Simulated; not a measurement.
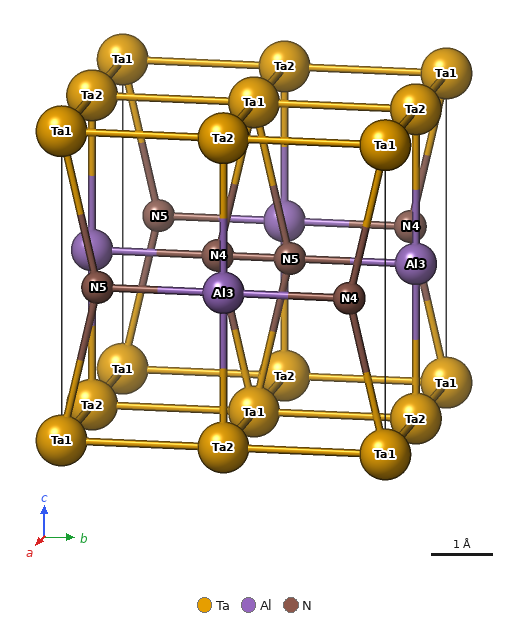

The structure as given in the input (ball-and-stick view of the cell 2 times as large as that of the calculation, set on its symmetry axes, seen slightly off an axis; atoms are numbered from 1 in the order of the input).

**Run report: Ta$_{2}$AlN$_{2}$, geometry relaxation (part 1 of 2)**

Ta$_{2}$AlN$_{2}$ (5 atoms in the cell), computed with DFT PBE, scalar-relativistic, plane waves, PAW, no spin polarisation.

The structure was made by a generator, so it may or may not be a known phase. Figures and captions count atoms from 1; the log counts them from 0 in places.

### The input
```yaml
crystal:
  lattice:
    - [2.6971601102, -2.738387771, 0.0]
    - [2.6971601102, 2.738387771, 0.0]
    - [0.0, 0.0, 5.2727822353]
  atoms:
    - { symbol: Ta, position: [0.0, 0.0, 0.0] }
    - { symbol: Ta, position: [0.5, 0.5, 0.0] }
    - { symbol: Al, position: [0.5, 0.5, 0.5] }
    - { symbol: "N", position: [0.1114076707, 0.8885923293, 0.5] }
    - { symbol: "N", position: [0.8885923293, 0.1114076707, 0.5] }
basis:
  ecutwfc: 420
kpoints:
  mp_grid: { grid: [10, 10, 8] }
hamiltonian:
  xc: pbe
scf:
  occupations: { method: gaussian, width: 0.1 }
output:
  forces: true
  stress: true
  eigenvalues: true
  write_density: true
  write_potential: true
  elf: true
  volumetric_format: npy
relax:
  adjacent_minimum: "off"
  f_tol: 0.01
  max_steps: 80
  cell: { stress_tol: 0.05 }
```

Hardware: 1 thread of Intel Xeon @ 2.70GHz, 189 GiB of memory available, shared host.

Run as:
```bash
dft run input.yaml --threads 1 --pin off --max-ram 2560MiB --backend cpu --events-out ev --progress --plain --runs-dir out
```

### Output
```
Engine: dft, x86_64-unknown-linux-gnu
Pseudopotentials: kind: paw
Pseudopotential: Ta, paw, valence charge 13, recommended cutoff 420 eV (normal), Ta.paw
Pseudopotential: Al, paw, valence charge 3, recommended cutoff 420 eV (normal), Al.paw
Pseudopotential: N, paw, valence charge 5, recommended cutoff 420 eV (normal), N.paw
Functional definition: PBE
  parameter kappa = 0.804
  parameter beta = 0.06672455060314922
  exchange = pbe_x(kappa = kappa, mu = beta*pi^2/3)
  correlation = pbe_c(beta = beta)
Crystal: 5 atoms, lattice volume = 77.888 Å³
Basis set: ecut = 420 eV, 1517 PW (Γ), exchange–correlation on 54×54×72 points (8 copies of the dense FFT grid, shifted against one another)
Bands: 25, of which v1, the nominal top of the filled ones, is band 20 counted from 1 (19 counted from 0)
Symmetry: 8 space group operations
Space group: Cmmm (ITA 65), of the structure as read, at distance tolerance 4.3e-5 Å
k-points: 155 of 800
Non-local potential: Ta, projectors of the file, l = 0: 3, l = 1: 2, l = 2: 2, l = 3: 1
Non-local potential: Al, projectors of the file, l = 0: 2, l = 1: 2, l = 2: 1
Non-local potential: N, projectors of the file, l = 0: 2, l = 1: 2, l = 2: 1
PAW form: soft (Blöchl's): semilocal exchange-correlation on the pseudo side does not see the compensation charge
PAW one-centre angular grid: Ta, 590 points (default); XC on 64 Gauss nodes
PAW one-centre angular grid: Al, 110 points (default); XC on 64 Gauss nodes
PAW one-centre angular grid: N, 110 points (default); XC on 64 Gauss nodes
Initial density: superposition of atomic densities (neutral atoms: chi_scale 0, normalization atom), corrected by the library's trained network
Initial wavefunctions: pseudopotential atomic-orbital guess
Functional: x = pbe(κ = 0.804, μ = 0.2195149727645171), c = pbe(β = 0.06672455060314922)
SCF iter   1: F=—  HF=-21164.242993 eV  |F-HF|=—  |Δ(HF+E_count)|=         —  Δρ=1.38e-2  dr2=2.92e-1  ethr=1.77e-3  ⟨swp⟩=5.3  Hψ=17280  notcnv=0
preconditioner: auto → Kerker (q_TF=auto, 2.431 Å⁻¹)  [metal: Δε(μ)=0.008 eV  Ē_g=6.019 eV  σ=0.100 eV  W_gap=0.05  n_scr=20 (ndim 8)  ℏωp=19.3 eV  f_vac=0.000  D(μ)=4.20/eV (n_scr^D=36)]
SCF iter   2: F=—  HF=-21164.213412 eV  |F-HF|=—  |Δ(HF+E_count)|=   2.96e-2  Δρ=7.36e-3  dr2=7.53e-2  ethr=7.48e-4  ⟨swp⟩=1.0  Hψ=5116  notcnv=0
SCF iter   3: F=—  HF=-21164.202234 eV  |F-HF|=—  |Δ(HF+E_count)|=   1.12e-2  Δρ=1.23e-3  dr2=1.29e-3  ethr=1.93e-4  ⟨swp⟩=2.0  Hψ=4295  notcnv=0
SCF iter   4: F=—  HF=-21164.202157 eV  |F-HF|=—  |Δ(HF+E_count)|=   7.78e-5  Δρ=2.55e-4  dr2=5.34e-5  ethr=3.32e-6  ⟨swp⟩=2.4  Hψ=5352  notcnv=0
SCF iter   5: F=—  HF=-21164.202096 eV  |F-HF|=—  |Δ(HF+E_count)|=   6.03e-5  Δρ=5.63e-5  dr2=2.50e-6  ethr=1.37e-7  ⟨swp⟩=2.4  Hψ=6337  notcnv=0  defer=33
SCF iter   6: F=—  HF=-21164.202096 eV  |F-HF|=—  |Δ(HF+E_count)|=   2.65e-7  Δρ=1.27e-5  dr2=1.35e-7  ethr=6.41e-9  ⟨swp⟩=2.2  Hψ=4913  notcnv=0  defer=38
SCF iter   7: F=-21164.202096 eV  HF=-21164.202096 eV  |F-HF|=1.35e-10  |Δ(HF+E_count)|=   1.75e-8  Δρ=2.81e-6  dr2=6.36e-9  ethr=2.56e-10  ⟨swp⟩=11.0  Hψ=24449  notcnv=0
SCF 1 converged in 7 iterations: F = -21164.202096 eV  dr2 = 6.36e-9
  greatest PAW one-centre occupation: 1.000 electrons in one spin orbital (limit 2), on the Ta atom at site 1 (counted from 0), in its partial waves of l = 0
relax step   1: F+E_penalty+E_count = -21164.20209649 eV  Δ(F+E_penalty+E_count) = +0.000e0 eV  max|allowed force component| = 3.143e-2 eV/Å  Δτ_max = 0.0000 Å  P = +0.117 GPa  Ω = 77.888 Å³  (7 SCF iters, dr2 threshold 1.00e-7 eV, accepted)
Crystal: 5 atoms, lattice volume = 77.878 Å³
Initial density: handed on by an earlier stage of this run
Initial wavefunctions: those handed on with the density
iter 1 solved again at ethr=7.60e-7 eV; its pass at ethr=3.10e-3 eV (dr2=2.96e-4 eV) is discarded
SCF iter   1: F=—  HF=-21164.202787 eV  |F-HF|=—  |Δ(HF+E_count)|=         —  Δρ=5.43e-4  dr2=4.17e-4  ethr=7.60e-7  ⟨swp⟩=2.0  Hψ=20661  notcnv=0
preconditioner: auto → Kerker (q_TF=auto, 2.431 Å⁻¹)  [metal: Δε(μ)=0.004 eV  Ē_g=6.053 eV  σ=0.100 eV  W_gap=0.02  n_scr=20 (ndim 8)  ℏωp=19.3 eV  f_vac=0.000  D(μ)=4.40/eV (n_scr^D=36)]
SCF iter   2: F=—  HF=-21164.202658 eV  |F-HF|=—  |Δ(HF+E_count)|=   1.29e-4  Δρ=2.83e-4  dr2=1.18e-4  ethr=7.60e-7  ⟨swp⟩=1.0  Hψ=3879  notcnv=0
SCF iter   3: F=—  HF=-21164.202631 eV  |F-HF|=—  |Δ(HF+E_count)|=   2.74e-5  Δρ=4.22e-5  dr2=1.93e-6  ethr=3.02e-7  ⟨swp⟩=1.4  Hψ=3963  notcnv=0
iter 4 did not close the SCF: its close was put off for the readings that it lacked (scf_convergence_deferred on its scf_iter line)
SCF iter   4: F=-21164.202630 eV  HF=-21164.202630 eV  |F-HF|=3.64e-8  |Δ(HF+E_count)|=   5.37e-7  Δρ=1.25e-5  dr2=8.50e-8  ethr=4.96e-9  ⟨swp⟩=2.2  Hψ=5512  notcnv=0
iter 5 did not close the SCF: its close was put off for the readings that it lacked (scf_convergence_deferred on its scf_iter line)
SCF iter   5: F=-21164.202630 eV  HF=-21164.202630 eV  |F-HF|=1.35e-9  |Δ(HF+E_count)|=   1.71e-8  Δρ=3.62e-6  dr2=6.08e-9  ethr=2.18e-10  ⟨swp⟩=2.1  Hψ=5552  notcnv=0
SCF iter   6: F=-21164.202630 eV  HF=-21164.202630 eV  |F-HF|=1.86e-10  |Δ(HF+E_count)|=  4.29e-10  Δρ=6.73e-7  dr2=4.02e-10  ethr=1.56e-11  ⟨swp⟩=5.2  Hψ=20972  notcnv=0
SCF 2 converged in 6 iterations: F = -21164.202630 eV  dr2 = 4.02e-10
relax step   2: F+E_penalty+E_count = -21164.20263039 eV  Δ(F+E_penalty+E_count) = -5.339e-4 eV  max|allowed force component| = 3.112e-2 eV/Å  Δτ_max = 0.0007 Å  P = +0.125 GPa  Ω = 77.878 Å³  energy of the carried Pulay correction = +1.724e-5 eV  (6 SCF iters, dr2 threshold 5.00e-7 eV, accepted)
Crystal: 5 atoms, lattice volume = 78.092 Å³
iter 1 solved again at ethr=2.67e-6 eV; its pass at ethr=3.10e-3 eV (dr2=1.04e-3 eV) is discarded
SCF iter   1: F=—  HF=-21164.202690 eV  |F-HF|=—  |Δ(HF+E_count)|=         —  Δρ=7.50e-4  dr2=1.14e-3  ethr=2.67e-6  ⟨swp⟩=2.1  Hψ=20659  notcnv=0
preconditioner: auto → Kerker (q_TF=auto, 2.430 Å⁻¹)  [metal: Δε(μ)=0.002 eV  Ē_g=6.048 eV  σ=0.100 eV  W_gap=0.01  n_scr=20 (ndim 8)  ℏωp=19.3 eV  f_vac=0.000  D(μ)=4.40/eV (n_scr^D=36)]
SCF iter   2: F=—  HF=-21164.202587 eV  |F-HF|=—  |Δ(HF+E_count)|=   1.03e-4  Δρ=3.50e-4  dr2=2.65e-4  ethr=2.67e-6  ⟨swp⟩=1.0  Hψ=3875  notcnv=0
SCF iter   3: F=—  HF=-21164.202482 eV  |F-HF|=—  |Δ(HF+E_count)|=   1.05e-4  Δρ=6.65e-5  dr2=6.52e-6  ethr=6.79e-7  ⟨swp⟩=1.1  Hψ=3883  notcnv=0
iter 4 did not close the SCF: its close was put off for the readings that it lacked (scf_convergence_deferred on its scf_iter line)
SCF iter   4: F=-21164.202480 eV  HF=-21164.202480 eV  |F-HF|=1.01e-7  |Δ(HF+E_count)|=   1.85e-6  Δρ=1.56e-5  dr2=2.36e-7  ethr=1.67e-8  ⟨swp⟩=1.4  Hψ=4032  notcnv=0
iter 5 did not close the SCF: its close was put off for the readings that it lacked (scf_convergence_deferred on its scf_iter line)
SCF iter   5: F=-21164.202480 eV  HF=-21164.202480 eV  |F-HF|=1.26e-8  |Δ(HF+E_count)|=   4.24e-8  Δρ=4.20e-6  dr2=2.05e-8  ethr=6.06e-10  ⟨swp⟩=2.0  Hψ=5755  notcnv=0
SCF iter   6: F=-21164.202480 eV  HF=-21164.202480 eV  |F-HF|=4.18e-10  |Δ(HF+E_count)|=   1.84e-9  Δρ=1.06e-6  dr2=1.24e-9  ethr=5.26e-11  ⟨swp⟩=5.9  Hψ=21587  notcnv=0
SCF 3 converged in 6 iterations: F = -21164.202480 eV  dr2 = 1.24e-9
relax step   3: F+E_penalty+E_count = -21164.20248017 eV  Δ(F+E_penalty+E_count) = +1.502e-4 eV  max|allowed force component| = 5.453e-2 eV/Å  Δτ_max = 0.0016 Å  P = -0.139 GPa  Ω = 78.092 Å³  energy of the carried Pulay correction = -3.365e-4 eV  (6 SCF iters, dr2 threshold 2.82e-7 eV, accepted)
Crystal: 5 atoms, lattice volume = 78.004 Å³
iter 1 solved again at ethr=7.97e-7 eV; its pass at ethr=3.10e-3 eV (dr2=3.11e-4 eV) is discarded
SCF iter   1: F=—  HF=-21164.202760 eV  |F-HF|=—  |Δ(HF+E_count)|=         —  Δρ=3.35e-4  dr2=3.15e-4  ethr=7.97e-7  ⟨swp⟩=1.0  Hψ=17412  notcnv=0
preconditioner: auto → Kerker (q_TF=auto, 2.431 Å⁻¹)  [metal: Δε(μ)=0.004 eV  Ē_g=6.050 eV  σ=0.100 eV  W_gap=0.02  n_scr=20 (ndim 8)  ℏωp=19.3 eV  f_vac=0.000  D(μ)=4.41/eV (n_scr^D=36)]
SCF iter   2: F=—  HF=-21164.202738 eV  |F-HF|=—  |Δ(HF+E_count)|=   2.20e-5  Δρ=1.42e-4  dr2=7.44e-5  ethr=7.97e-7  ⟨swp⟩=1.0  Hψ=3875  notcnv=0
SCF iter   3: F=—  HF=-21164.202663 eV  |F-HF|=—  |Δ(HF+E_count)|=   7.48e-5  Δρ=3.89e-5  dr2=1.78e-6  ethr=1.91e-7  ⟨swp⟩=1.2  Hψ=3910  notcnv=0
iter 4 did not close the SCF: its close was put off for the readings that it lacked (scf_convergence_deferred on its scf_iter line)
SCF iter   4: F=-21164.202663 eV  HF=-21164.202663 eV  |F-HF|=4.42e-9  |Δ(HF+E_count)|=   2.11e-7  Δρ=7.26e-6  dr2=2.78e-8  ethr=4.56e-9  ⟨swp⟩=2.0  Hψ=5412  notcnv=0
iter 5 did not close the SCF: its close was put off for the readings that it lacked (scf_convergence_deferred on its scf_iter line)
SCF iter   5: F=-21164.202663 eV  HF=-21164.202663 eV  |F-HF|=2.18e-10  |Δ(HF+E_count)|=   1.48e-9  Δρ=1.95e-6  dr2=2.33e-9  ethr=7.12e-11  ⟨swp⟩=2.2  Hψ=5504  notcnv=0
SCF iter   6: F=-21164.202663 eV  HF=-21164.202663 eV  |F-HF|=4.00e-11  |Δ(HF+E_count)|=  6.00e-10  Δρ=3.28e-7  dr2=8.93e-11  ethr=5.98e-12  ⟨swp⟩=5.1  Hψ=20619  notcnv=0
SCF 4 converged in 6 iterations: F = -21164.202663 eV  dr2 = 8.93e-11
relax step   4: F+E_penalty+E_count = -21164.20266325 eV  Δ(F+E_penalty+E_count) = -1.831e-4 eV  max|allowed force component| = 1.424e-2 eV/Å  Δτ_max = 0.0002 Å  P = +0.007 GPa  Ω = 78.004 Å³  energy of the carried Pulay correction = -1.910e-4 eV  (6 SCF iters, dr2 threshold 1.86e-7 eV, accepted)
Crystal: 5 atoms, lattice volume = 78.019 Å³
iter 1 solved again at ethr=1.21e-8 eV; its pass at ethr=3.10e-3 eV (dr2=4.74e-6 eV) is discarded
SCF iter   1: F=—  HF=-21164.202708 eV  |F-HF|=—  |Δ(HF+E_count)|=         —  Δρ=5.76e-5  dr2=5.59e-6  ethr=1.21e-8  ⟨swp⟩=2.0  Hψ=20653  notcnv=0
preconditioner: auto → Kerker (q_TF=auto, 2.431 Å⁻¹)  [metal: Δε(μ)=0.003 eV  Ē_g=6.051 eV  σ=0.100 eV  W_gap=0.02  n_scr=20 (ndim 8)  ℏωp=19.3 eV  f_vac=0.000  D(μ)=4.41/eV (n_scr^D=36)]
SCF iter   2: F=—  HF=-21164.202643 eV  |F-HF|=—  |Δ(HF+E_count)|=   6.53e-5  Δρ=3.10e-5  dr2=1.66e-6  ethr=1.21e-8  ⟨swp⟩=2.0  Hψ=5970  notcnv=0
SCF iter   3: F=—  HF=-21164.202643 eV  |F-HF|=—  |Δ(HF+E_count)|=   2.90e-7  Δρ=4.72e-6  dr2=1.91e-8  ethr=4.26e-9  ⟨swp⟩=1.6  Hψ=4013  notcnv=0
iter 4 did not close the SCF: its close was put off for the readings that it lacked (scf_convergence_deferred on its scf_iter line)
SCF iter   4: F=-21164.202643 eV  HF=-21164.202643 eV  |F-HF|=4.04e-10  |Δ(HF+E_count)|=  9.31e-10  Δρ=1.09e-6  dr2=1.08e-9  ethr=4.89e-11  ⟨swp⟩=2.1  Hψ=5323  notcnv=0
iter 5 did not close the SCF: its close was put off for the readings that it lacked (scf_convergence_deferred on its scf_iter line)
SCF iter   5: F=-21164.202643 eV  HF=-21164.202643 eV  |F-HF|=4.37e-11  |Δ(HF+E_count)|=  4.00e-11  Δρ=2.43e-7  dr2=6.36e-11  ethr=2.76e-12  ⟨swp⟩=2.0  Hψ=5375  notcnv=0
SCF iter   6: F=-21164.202643 eV  HF=-21164.202643 eV  |F-HF|=0.00e0  |Δ(HF+E_count)|=  1.46e-11  Δρ=6.49e-8  dr2=2.26e-12  ethr=1.00e-12  ⟨swp⟩=4.8  Hψ=16674  notcnv=0
SCF 5 converged in 6 iterations: F = -21164.202643 eV  dr2 = 2.26e-12
relax step   5: F+E_penalty+E_count = -21164.20264260 eV  Δ(F+E_penalty+E_count) = +2.065e-5 eV  max|allowed force component| = 9.218e-3 eV/Å  Δτ_max = 0.0000 Å  P = -0.001 GPa  Ω = 78.019 Å³  energy of the carried Pulay correction = -2.164e-4 eV  (6 SCF iters, accepted)
Initial wavefunctions: pseudopotential atomic-orbital guess (no wavefunctions were taken with the density)
iter 1 solved again at ethr=3.45e-8 eV; its pass at ethr=3.10e-3 eV (dr2=1.34e-5 eV) is discarded
SCF iter   1: F=—  HF=-21164.202851 eV  |F-HF|=—  |Δ(HF+E_count)|=         —  Δρ=1.86e-5  dr2=2.64e-8  ethr=3.45e-8  ⟨swp⟩=3.1  Hψ=27583  notcnv=0
SCF iter   2: F=—  HF=-21164.202786 eV  |F-HF|=—  |Δ(HF+E_count)|=   6.48e-5  Δρ=9.70e-6  dr2=6.63e-9  ethr=6.78e-11  ⟨swp⟩=3.0  Hψ=8610  notcnv=0
SCF iter   3: F=—  HF=-21164.202787 eV  |F-HF|=—  |Δ(HF+E_count)|=   5.30e-8  Δρ=2.50e-6  dr2=7.05e-10  ethr=1.70e-11  ⟨swp⟩=2.1  Hψ=5563  notcnv=0
iter 4 did not close the SCF: its close was put off for the readings that it lacked (scf_convergence_deferred on its scf_iter line)
SCF iter   4: F=-21164.202787 eV  HF=-21164.202787 eV  |F-HF|=3.64e-12  |Δ(HF+E_count)|=   3.41e-9  Δρ=2.00e-7  dr2=2.18e-11  ethr=1.81e-12  ⟨swp⟩=2.0  Hψ=5478  notcnv=0
iter 5 did not close the SCF: its close was put off for the readings that it lacked (scf_convergence_deferred on its scf_iter line)
SCF iter   5: F=-21164.202787 eV  HF=-21164.202787 eV  |F-HF|=3.64e-12  |Δ(HF+E_count)|=  7.28e-12  Δρ=5.00e-8  dr2=2.27e-12  ethr=1.00e-12  ⟨swp⟩=1.0  Hψ=3875  notcnv=0
iter 6 did not close the SCF: its close was put off for the readings that it lacked (scf_convergence_deferred on its scf_iter line)
SCF iter   6: F=-21164.202787 eV  HF=-21164.202787 eV  |F-HF|=7.28e-12  |Δ(HF+E_count)|=  7.28e-12  Δρ=1.01e-8  dr2=7.05e-14  ethr=1.00e-12  ⟨swp⟩=1.0  Hψ=3875  notcnv=0
iter 7 did not close the SCF: its close was put off for the readings that it lacked (scf_convergence_deferred on its scf_iter line)
SCF iter   7: F=-21164.202787 eV  HF=-21164.202787 eV  |F-HF|=0.00e0  |Δ(HF+E_count)|=  7.28e-12  Δρ=4.92e-9  dr2=8.11e-15  ethr=1.00e-12  ⟨swp⟩=1.0  Hψ=3875  notcnv=0
SCF iter   8: F=-21164.202787 eV  HF=-21164.202787 eV  |F-HF|=3.64e-12  |Δ(HF+E_count)|=  3.64e-12  Δρ=9.95e-10  dr2=4.50e-16  ethr=1.00e-12  ⟨swp⟩=2.5  Hψ=10240  notcnv=0
SCF 6 converged in 8 iterations: F = -21164.202787 eV  dr2 = 4.50e-16
relax step   6: F+E_penalty+E_count = -21164.20278656 eV  Δ(F+E_penalty+E_count) = -1.440e-4 eV  max|allowed force component| = 9.393e-3 eV/Å  Δτ_max = 0.0000 Å  P = +0.002 GPa  Ω = 78.019 Å³  stress off target by 4.39e-2 GPa  SCF on the basis re-selected at this cell (its energy is not comparable with the rows above)  (8 SCF iters)
```

The PBE cell relaxation behind this (5 atoms in its input) took 1.8 min of wall time on one thread of Intel Xeon at 2.7 GHz. The machine was shared, so the time is rough. The program was a development build.
